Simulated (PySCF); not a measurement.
# wB97M-V/def2-SVPD run of C2H4O (acetaldehyde)

Aim: the vertical electron affinity of C2H4O (acetaldehyde) at wB97M-V/def2-SVPD, from 2 runs. 

The results are computed with PySCF 2.14.0.

3 further runs of the same task are left out: 3 set aside as unsound or not needed.

### Step 1. The structure to begin with

C2H4O has 7 atoms, charge 0, and is taken as a singlet. SMILES: `CC=O`. The coordinates come from a GFN2-xTB relaxation.

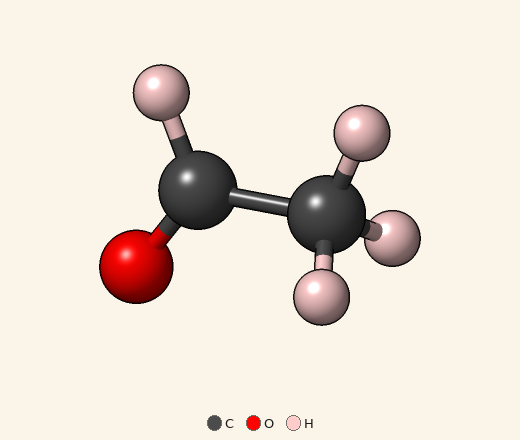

The structure, seen from a chosen angle (carbon dark grey, oxygen red, hydrogen pink).

### Step 2. The energy at wB97M-V/def2-SVPD

input.py reads:

```python
from pyscf import gto, dft

system = gto.M(
    atom='''
C     -0.960019     0.620019    -0.431406
C      1.272088    -0.793118     0.590539
O      2.283186    -2.535635    -0.441988
H     -2.545442    -0.680094    -0.615276
H     -0.522868     1.304648    -2.322001
H     -1.491107     2.188737     0.776432
H      1.964162    -0.104559     2.443699
''',
    basis='def2-svpd',
    charge=0,
    verbose=4,
    unit='bohr',
    max_memory=1860,
)

ks = dft.RKS(system)
ks.xc = 'wb97m-v'
ks.nlcgrids.level = 1
ks.grids.level = 5
ks.conv_tol = 1e-10
ks.kernel()
if not ks.converged:
    ks = ks.newton().run(ks.mo_coeff, ks.mo_occ)

energy = ks.e_tot
print('E = %.10f Eh' % energy)
```

Run with:

```
$ OMP_NUM_THREADS=1 python input.py
```

Log:

```text
PySCF version 2.14.0

[... 87 lines left out ...]
converged SCF energy = -153.654184356061
E = -153.6541843561 Eh
```

Run time: 92 s. Hardware: 1 thread of Intel Xeon Platinum 8488C (Sapphire Rapids), shared host; peak memory 0.51 GiB.

### Step 3. The doublet anion, same level

job.py reads:

```python
from pyscf import gto, dft

system = gto.M(
    atom=[
    ('C', (-0.508020, 0.328100, -0.228290)),
    ('C', (0.673160, -0.419700, 0.312500)),
    ('O', (1.208210, -1.341800, -0.233890)),
    ('H', (-1.346990, -0.359890, -0.325590)),
    ('H', (-0.276690, 0.690390, -1.228750)),
    ('H', (-0.789060, 1.158230, 0.410870)),
    ('H', (1.039390, -0.055330, 1.293150)),
],
    charge=-1,
    spin=1,
    basis='def2-svpd',
    max_memory=1860,
    verbose=3,
)

mf = dft.UKS(system, xc='wb97m-v')
mf.grids.level = 5
mf.nlcgrids.level = 1
mf.conv_tol = 1e-10
mf.kernel()
if not mf.converged:
    mf = mf.newton().run(mf.mo_coeff, mf.mo_occ)

energy = mf.e_tot
print(f'total energy: {energy:.8f} hartree')
```

Run with:

```
$ OMP_NUM_THREADS=1 python job.py
```

Log:

```text
converged SCF energy = -153.599062485991  <S^2> = 0.75299046  2S+1 = 2.0029882
total energy: -153.59906249 hartree
```

Run time: 3 min. Hardware: 1 thread of Intel Xeon Platinum 8488C (Sapphire Rapids), shared host; peak memory 0.53 GiB.

### Step 4. Outcome

Level: wB97M-V/def2-SVPD.

| quantity | value |
| --- | --- |
| singlet C2H4O: total energy | -153.65418 Eh |
| singlet C2H4O: dipole moment | 2.84 D |
| singlet C2H4O: HOMO energy | -10.02 eV |
| singlet C2H4O: LUMO energy | 1.35 eV |
| singlet C2H4O: HOMO–LUMO gap | 11.37 eV |
| doublet anion: total energy | -153.59906 Eh |
| doublet anion: HOMO energy (highest over α and β) | 1.58 eV |
| doublet anion: LUMO energy (lowest over α and β) | 6.25 eV |
| doublet anion: ⟨S²⟩ | 0.753 |
| vertical electron affinity (to the doublet anion) | -1.500 eV |

**Reading.** The anion lies 1.50 eV (145 kJ/mol) above the neutral: the electron isn't bound at this level, and such a value depends on the basis. Mulliken charges (singlet C2H4O) run from -0.32 on O3 to +0.36 on C1; in a basis this large or diffuse they mean little. Mulliken charges (doublet anion) run from -0.49 on O3 to +0.37 on C1; in a basis this large or diffuse they mean little. The HOMO (doublet anion) lies at positive energy, 1.58 eV; only total energies tell whether the electron is bound.
